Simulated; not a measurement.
**CmP (slab): density, localisation and related maps**

Input file:

```
crystal:
  lattice:
    - [4.1021627986, 0.0, 0.0]
    - [0.0, 4.1021627986, 0.0]
    - [0.0, 0.0, 23.7020013972]
  atoms:
    - { symbol: Cm, position: [0.0, 0.0, 0.3202672392], spin: 7.45, spin_axis: [0.0, 0.0, 1.0] }
    - { symbol: P, position: [0.5, 0.5, 0.3155231642], spin: 0.17, spin_axis: [0.0, 0.0, -1.0] }
    - { symbol: Cm, position: [0.5, 0.5, 0.4384744293], spin: 7.48, spin_axis: [0.0, 0.0, 1.0] }
    - { symbol: P, position: [0.0, 0.0, 0.4390810544], spin: 0.14, spin_axis: [0.0, 0.0, -1.0] }
    - { symbol: Cm, position: [0.0, 0.0, 0.5615258198], spin: 7.48, spin_axis: [0.0, 0.0, 1.0] }
    - { symbol: P, position: [0.5, 0.5, 0.5609193021], spin: 0.14, spin_axis: [0.0, 0.0, -1.0] }
    - { symbol: Cm, position: [0.5, 0.5, 0.6797327522], spin: 7.45, spin_axis: [0.0, 0.0, 1.0] }
    - { symbol: P, position: [0.0, 0.0, 0.6844762389], spin: 0.17, spin_axis: [0.0, 0.0, -1.0] }
basis:
  ecutwfc: 420
kpoints:
  mp_grid: { grid: [7, 7, 1] }
  band_path:
    path: [[0.5, 0, 0], [0, 0, 0], [0.5, 0.5, 0], [0.5, 0, 0]]
    npoints: 12
hamiltonian:
  xc: pbe
  hubbard: { sites: [{ species: Cm, l: f, u_eff: 4.0 }] }
scf:
  occupations: { method: gaussian, width: 0.1 }
  lower_state_search: "off"
  n_extra_bands: 84
output:
  forces: true
  eigenvalues: true
  hubbard: { sites: [{ species: Cm, l: f }] }
  populations: true
  fatbands: true
  write_density: true
  write_potential: true
  elf: true
  volumetric_format: npy
magnetization:
  noncollinear: true
  spin_orbit: true
efield:
  axis: 3
  dipole_correction: true
  ramp_width: 0.04
checkpoint:
  read: start.run
  write: ck
  compress: false
  write_wavefunctions: false
  write_every: 100000
```

Command:

```sh
dft run input.yaml --threads 4 --pin off --max-ram 10240MiB --backend cpu --events-out ev --progress --plain --runs-dir out
```

Built by placing these elements on a known structure type; the SCF solution may not be the lowest one; Hubbard U of 4 eV on Cm f only.

Method: DFT PBE+U, spin-orbit coupling, plane waves, PAW.

Core electrons are frozen (PAW), and the valence fields are smoothed inside the atomic spheres.

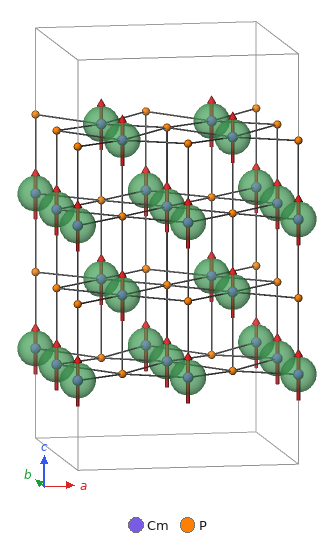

Figure 1. Isosurface of the size of the magnetisation density at 1.5 e/Å³ (green), with the spin moments of the magnetic sites as arrows; seen at an oblique angle.

Question: How are the spin moments arranged, and how large are they?

Answer: Spin moments: Cm 6.0 μB. All point the same way (ferromagnetic), along [0 0 1] of the cell.

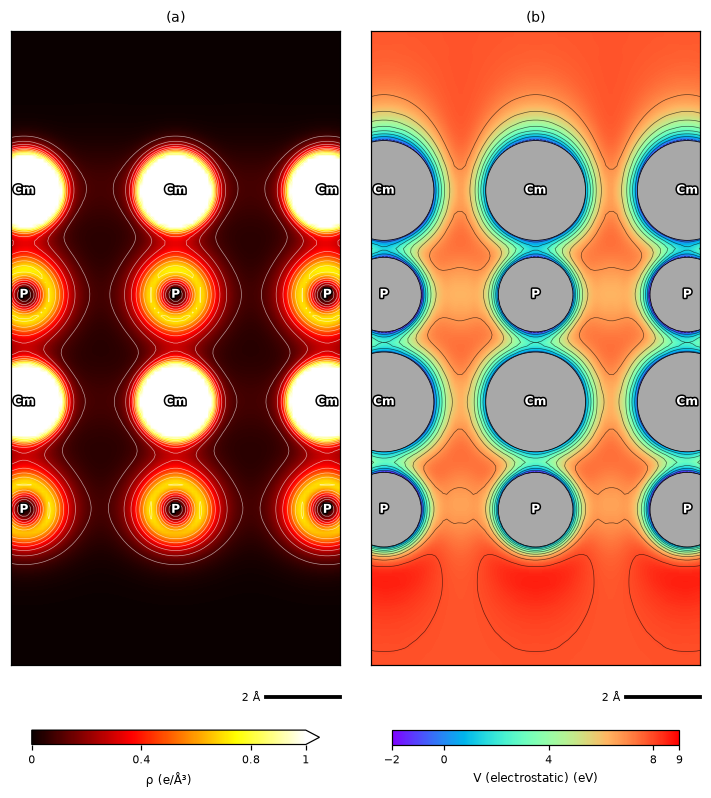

Figure 2. (a) valence charge density (pseudo); (b) electrostatic potential energy of an electron on the (100) plane of the calculation cell, a cut from vacuum to vacuum. Grey discs cover the atomic cores in the potential map.

Question: Read the bonding off the picture.

Answer: The plane passes through P and Cm nuclei.
Cm–P (2.82 Å): ρ is about 0.33 e/Å³ halfway.
Cm–P (2.91 Å): ρ is about 0.28 e/Å³ halfway.
The density dies away to nearly zero in the vacuum.

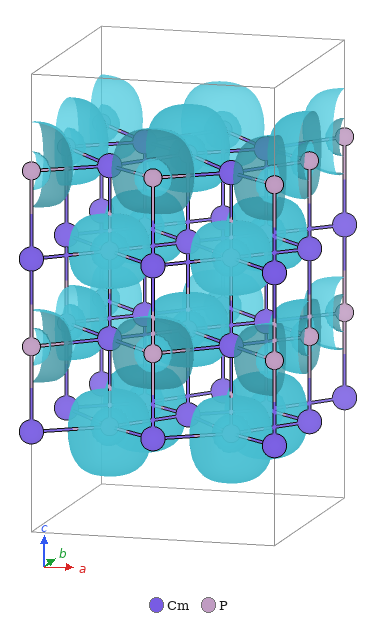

Figure 3. Isosurface of the electron localisation function at 0.65 (cyan), seen slightly off an axis. Only the valence region is drawn (cores and ρ < 0.01 e/Å³ removed). Sticks mark near contacts.

Question: What do the ELF domains correspond to?

Answer: The ELF exceeds this value in four regions wrapped around P (the valence shell of each), counted in one cell of 8 atoms. Counts are for one cell; the picture repeats the cell along the surface.


Cm–P (2.82 Å): the ELF peaks at about 0.85 in the valence shell of P, 0.8 Å from its nucleus, and drops to about 0.20 between the two atoms. Cm–P (2.90 Å): the ELF peaks at about 0.85 in the valence shell of P, 0.9 Å from its nucleus, and drops to about 0.20 between the two atoms.

Timing: the PBE+U single point with spin-orbit coupling behind this (8 atoms in its input) took 9 min (wall time) on 4 threads of Intel Xeon 6975P-C (Granite Rapids), with a peak memory of 9.3 GiB. The host was shared, and the program was a development build.
